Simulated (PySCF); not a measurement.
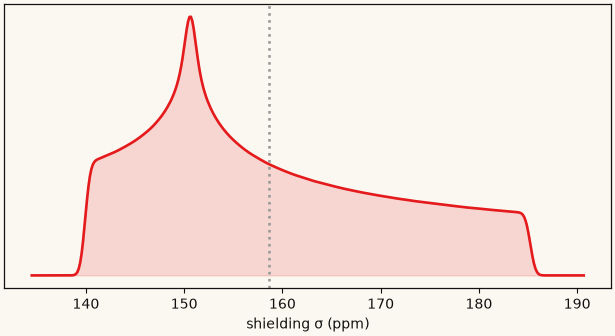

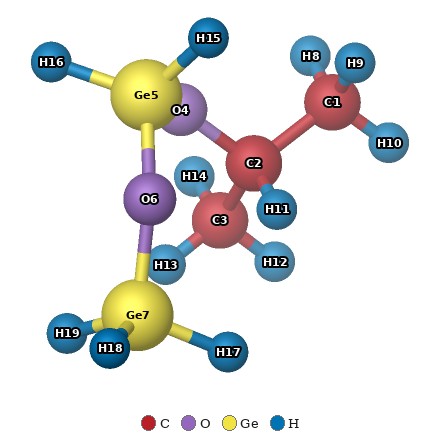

Static powder pattern (¹³C) from GIAO shielding tensors of C₃H₁₂Ge₂O₂, SMILES CC(C)[O][GeH2][O][GeH3], singlet, PBE0/pcSseg-1 with PySCF 2.14.0, at a GFN2-xTB geometry (no frequency check); absolute shielding, one fixed geometry of the isolated molecule without any motion, no dipolar terms. The dotted line is the isotropic value; skew is 3(σiso − σ22)/span.

### The pattern belongs to C3. Give the principal values, span and skew.

C3: σ11, σ22, σ33 = 140, 151, 185 ppm, isotropic 159, span 45 ppm, skew 0.53.

Note: the tight-binding geometry is rougher than a DFT one and adds to the error; relativity, spin-orbit coupling included, is left out, which matters for Ge nuclei and their neighbours; one conformer of a flexible molecule.

Time and hardware: the PBE0/pcSseg-1 NMR shielding run behind this (19 atoms in its input) took 46 s on one thread (processor not recorded).
